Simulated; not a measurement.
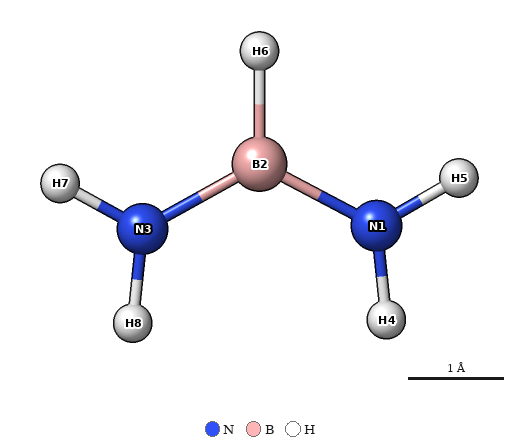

Fig. 1: The starting structure (ball-and-stick view, seen on its broad side; atoms are numbered from 1 in the order of the input). Bond lengths as drawn: B–H 1.20 Å, B–N 1.41 Å and H–N 1.00 Å.

Geometry relaxation of BN2H5

BN2H5, SMILES NBN, computed with B88x+LYPc/cc-pVDZ-DK, UKS.

The geometry comes from this level: PBE0-D4/def2-TZVP. Figures and captions count atoms from 1; the log counts them from 0 in places.

### The program's output
```
The last accepted step is kept in runs//last_step.txt (removed where the run ends without a failure and the disk answers)
Functional definition: unnamed
  parameter a = 0.4
  exchange = (1 - a)*b88_x + a*exact_x
  correlation = lyp_c
319 factors; integrals over basis functions are off by at most 2.5e-1 eV
mean field evaluation 1: about -3731.1991 eV, gradient 4.1e1 eV
mean field evaluation 2: about -3730.3349 eV, gradient 4.3e1 eV
mean field evaluation 4: about -3737.9769 eV, gradient 7.0e-1 eV
mean field evaluation 8: about -3737.9782 eV, gradient 1.4e-3 eV
mean field -3737.97823572 eV, -137.3681664701 hartree, gradient 2.5e-5 eV, S^2 0.000000; 0 other end points of the search recorded, 0 dependent functions left out
the calculation of the forces begins
reference -3737.97841979 eV, -137.3681732346 hartree; 12, 12 occupied and 55, 55 virtual orbitals, 319 factors
WARN: the results are in doubt because the basis set is contracted for relativity, which is off
relax step   1: F+E_penalty+E_count = -3737.97823572 eV  Δ(F+E_penalty+E_count) = +0.000e0 eV  max|allowed force component| = 1.021e-1 eV/Å  Δτ_max = 0.0000 Å  (25 SCF iters, accepted)
these checks for a lower state are left out or cut short: starts, cluster_reference, orbital_swaps, neighbouring_geometries, increment
319 factors; integrals over basis functions are off by at most 2.5e-1 eV
mean field evaluation 16: about -3737.9788 eV, gradient 6.0e-5 eV
mean field -3737.97884919 eV, -137.3681890147 hartree, gradient 6.1e-5 eV, S^2 0.000000; 0 other end points of the search recorded, 0 dependent functions left out
the calculation of the forces begins
reference -3737.97903338 eV, -137.3681957834 hartree; 12, 12 occupied and 55, 55 virtual orbitals, 319 factors
WARN: the results are in doubt because the basis set is contracted for relativity, which is off
relax step   2: F+E_penalty+E_count = -3737.97884919 eV  Δ(F+E_penalty+E_count) = -6.135e-4 eV  max|allowed force component| = 3.967e-2 eV/Å  Δτ_max = 0.0027 Å  (20 SCF iters, accepted)
these checks for a lower state are left out or cut short: starts, cluster_reference, orbital_swaps, neighbouring_geometries, increment
319 factors; integrals over basis functions are off by at most 2.5e-1 eV
mean field -3737.97891537 eV, -137.3681914469 hartree, gradient 2.9e-5 eV, S^2 0.000000; 0 other end points of the search recorded, 0 dependent functions left out
the calculation of the forces begins
reference -3737.97909960 eV, -137.3681982169 hartree; 12, 12 occupied and 55, 55 virtual orbitals, 319 factors
WARN: the results are in doubt because the basis set is contracted for relativity, which is off
relax step   3: F+E_penalty+E_count = -3737.97891537 eV  Δ(F+E_penalty+E_count) = -6.618e-5 eV  max|allowed force component| = 8.185e-3 eV/Å  Δτ_max = 0.0014 Å  (19 SCF iters, accepted)
319 factors; integrals over basis functions are off by at most 2.5e-1 eV
mean field evaluation 32: about -3737.9789 eV, gradient 3.2e-4 eV
```

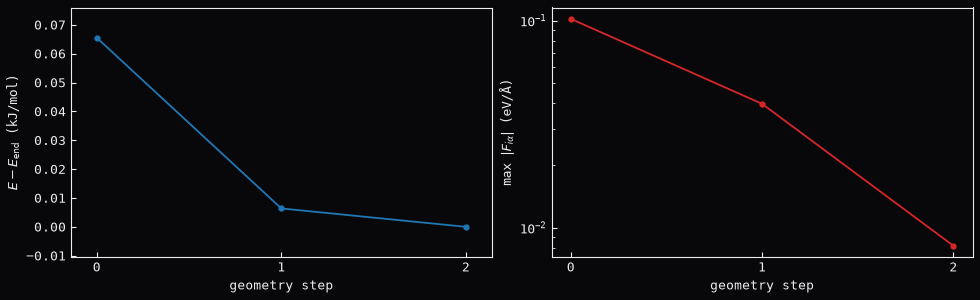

Fig. 2: Progress of the relaxation, step by step (the first geometry is step 0 here and step 1 in the log). After 2 geometry steps the energy has fallen by 0.07 kJ/mol. Largest force component: 0.1 eV/Å at the start, 0.0082 eV/Å at the end. The largest moves after the best rigid fit, 0.004 Å, are those of H5, H6 and H7. Largest moves by element: H 0.004 Å, N 0.001 Å, B 0.001 Å. Among the contacts that change: B2–H6 1.200 → 1.204 Å. (Atoms are counted from 1 in the order of the input.)

```
mean field -3737.97891537 eV, -137.3681914469 hartree, gradient 2.9e-5 eV, S^2 0.000000; 1 other end points of the search recorded, 0 dependent functions left out
the calculation of the forces begins
reference -3737.97909960 eV, -137.3681982169 hartree; 12, 12 occupied and 55, 55 virtual orbitals, 319 factors
WARN: the results are in doubt because the basis set is contracted for relativity, which is off
Total energy: -3737.97909960 eV, -137.3681982169 hartree
Atom 0 at    -0.971646     0.517394    -0.581347 Å, force     0.003110     0.008185     0.003647 eV/Å
Atom 1 at     0.194002     0.386190     0.200253 Å, force    -0.003094    -0.005723    -0.002499 eV/Å
Atom 2 at     0.849142    -0.845444     0.402031 Å, force     0.004272     0.007479     0.004320 eV/Å
Atom 3 at    -1.427254    -0.245904    -1.053978 Å, force     0.001683    -0.000549     0.001017 eV/Å
Atom 4 at    -1.426907     1.402522    -0.715494 Å, force    -0.002502    -0.004378    -0.002658 eV/Å
Atom 5 at     0.651250     1.371967     0.719798 Å, force    -0.000598    -0.001570    -0.001058 eV/Å
Atom 6 at     1.679255    -0.922365     0.962123 Å, force    -0.001727    -0.005109    -0.002277 eV/Å
Atom 7 at     0.544259    -1.721561     0.010815 Å, force    -0.001144     0.001665    -0.000492 eV/Å
Dipole moment:    -0.116078    -0.250212    -0.131834 e Å
In doubt: the basis set is contracted for relativity, which is off
```

### Trajectory as extended XYZ (Å, eV, eV/Å), 3 frames, from step=1 to step=3
```
8
Properties=species:S:1:pos:R:3:forces:R:3 step=1 energy=-3737.97824
N    -0.9710    0.5165   -0.5811    0.0615   0.0182   0.0464
B     0.1942    0.3866    0.2005   -0.0484  -0.1021  -0.0543
N     0.8482   -0.8452    0.4014   -0.0118   0.0824   0.0087
H    -1.4268   -0.2445   -1.0534   -0.0320  -0.0665  -0.0359
H    -1.4239    1.4009   -0.7137   -0.0532   0.0763  -0.0213
H     0.6497    1.3686    0.7180    0.0407   0.0873   0.0460
H     1.6767   -0.9198    0.9609    0.0753  -0.0223   0.0476
H     0.5450   -1.7203    0.0116   -0.0321  -0.0734  -0.0373
8
Properties=species:S:1:pos:R:3:forces:R:3 step=2 energy=-3737.97885
N    -0.9716    0.5170   -0.5814    0.0175   0.0188   0.0161
B     0.1940    0.3862    0.2003   -0.0187  -0.0397  -0.0215
N     0.8488   -0.8455    0.4018    0.0057   0.0299   0.0102
H    -1.4275   -0.2454   -1.0541   -0.0061  -0.0166  -0.0076
H    -1.4258    1.4024   -0.7147   -0.0151   0.0105  -0.0083
H     0.6507    1.3708    0.7192    0.0117   0.0251   0.0134
H     1.6786   -0.9211    0.9619    0.0140  -0.0120   0.0072
H     0.5448   -1.7216    0.0111   -0.0089  -0.0160  -0.0094
8
Properties=species:S:1:pos:R:3:forces:R:3 step=3 energy=-3737.97892
N    -0.9716    0.5174   -0.5813    0.0031   0.0082   0.0036
B     0.1940    0.3862    0.2003   -0.0031  -0.0057  -0.0025
N     0.8491   -0.8454    0.4020    0.0043   0.0075   0.0043
H    -1.4273   -0.2459   -1.0540    0.0017  -0.0005   0.0010
H    -1.4269    1.4025   -0.7155   -0.0025  -0.0044  -0.0027
H     0.6512    1.3720    0.7198   -0.0006  -0.0016  -0.0011
H     1.6793   -0.9224    0.9621   -0.0017  -0.0051  -0.0023
H     0.5443   -1.7216    0.0108   -0.0011   0.0017  -0.0005
```

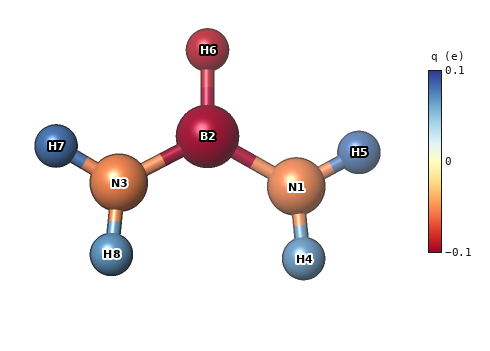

Fig. 3: Mulliken charges, as the colour of each atom (ball-and-stick view, seen at a tilt; atoms are numbered from 1 in the order of the input). By element: N −0.05, B −0.10 and H −0.09 to +0.08 e.

This output came from the following input.

### Input
```yaml
crystal:
  periodic: [false, false, false]
  atoms:
    - {symbol: "N", position_ang: [-0.971000, 0.516500, -0.581100]}
    - {symbol: B, position_ang: [0.194200, 0.386600, 0.200500]}
    - {symbol: N, position_ang: [0.848200, -0.845200, 0.401400]}
    - {symbol: H, position_ang: [-1.426800, -0.244500, -1.053400]}
    - {symbol: H, position_ang: [-1.423900, 1.400900, -0.713700]}
    - {symbol: H, position_ang: [0.649700, 1.368600, 0.718000]}
    - {symbol: H, position_ang: [1.676700, -0.919800, 0.960900]}
    - {symbol: H, position_ang: [0.545000, -1.720300, 0.011600]}
basis:
  gaussian: {orbitals: cc-pVDZ-DK.json, fitting: {mean_field: def2-universal-jkfit}}
magnetization: {spin_polarized: true}
hamiltonian:
  xc:
    text: |
      parameter a = 0.4
      exchange = (1 - a)*b88_x + a*exact_x
      correlation = lyp_c
  pseudopotentials: {relativity: none}
relax: {max_displacement: 0.3}
```

Launch command:
```bash
dft run in.yaml --threads 1 --pin off --max-ram 2610MiB --events-out events.jsonl --progress --plain --runs-dir runs
```

### Summary

```csv
quantity,value
outcome,converged
total energy,−137.368198 hartree
basis functions,67
largest force,0.010 eV/Å
SCF solution under orbital rotations,stable
dipole moment,1.47 D
hardware,"1 thread of Arm Neoverse N1, 24 GiB of memory available, shared host"
wall time,12 s
peak memory,0.12 GiB
```
